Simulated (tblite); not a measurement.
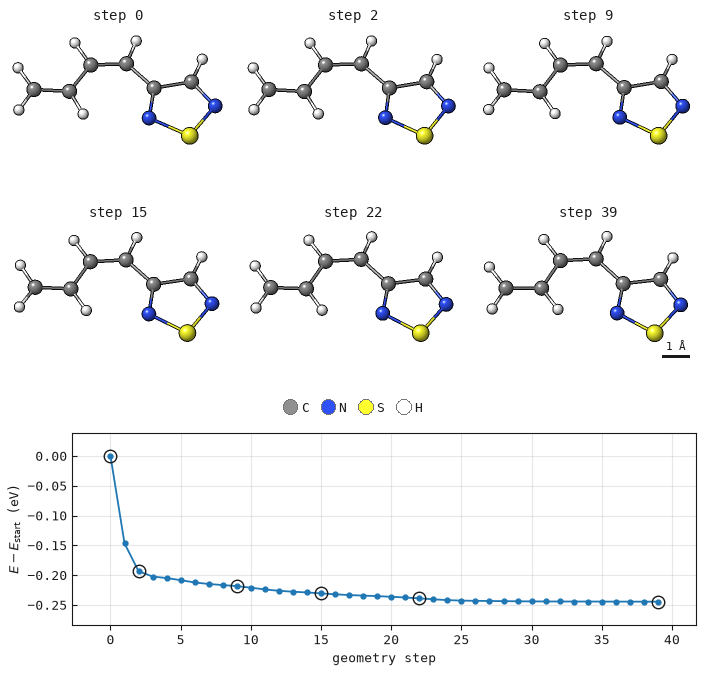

Frames of a relaxation of C$_{6}$H$_{6}$N$_{2}$S, marked on the history of the run. The picture is a ball-and-stick view, seen at a tilt.

All numbers below come from GFN2-xTB geometry optimisation, gas phase (tblite). 

> Describe the path.

The largest moves after the best rigid fit, 0.20 Å, are those of N and H atoms. Largest moves by element: H 0.20 Å, N 0.20 Å, S 0.19 Å, C 0.10 Å. Among the contacts that change: N–S 1.668 → 1.616 Å, C–N 1.337 → 1.307 Å, C–H 1.104 → 1.083 Å, C–C 1.444 → 1.426 Å. Bond angles that change, for instance: C–N–S 104.1° → 108.7°, C–C–H 117.2° → 121.1°, C–C–C 129.8° → 126.2°. The energy falls by 0.244 eV in 39 geometry steps. The run took 0.78 s on 1 thread of Intel(R) Xeon(R) Processor @ 2.50GHz (shared host). From step 0 to 2: an N atom moves most (0.07 Å), energy −0.193 eV. From step 2 to 9: an H atom moves most (0.07 Å), energy −0.025 eV. From step 9 to 15: an H atom moves most (0.06 Å), energy −0.012 eV. From step 15 to 22: an H atom moves most (0.08 Å), energy −0.008 eV. From step 22 to 39: H atoms move most (0.06 Å), energy −0.006 eV.

```tsv
step	E − E(0), eV
0	0.0000
1	-0.1466
2	-0.1932
3	-0.2022
4	-0.2048
5	-0.2082
6	-0.2121
7	-0.2147
8	-0.2165
9	-0.2183
10	-0.2209
12	-0.2261
13	-0.2276
15	-0.2304
16	-0.2320
18	-0.2342
19	-0.2351
21	-0.2373
22	-0.2388
24	-0.2418
25	-0.2426
27	-0.2432
28	-0.2435
30	-0.2439
31	-0.2440
33	-0.2441
34	-0.2442
36	-0.2443
37	-0.2443
39	-0.2444
```
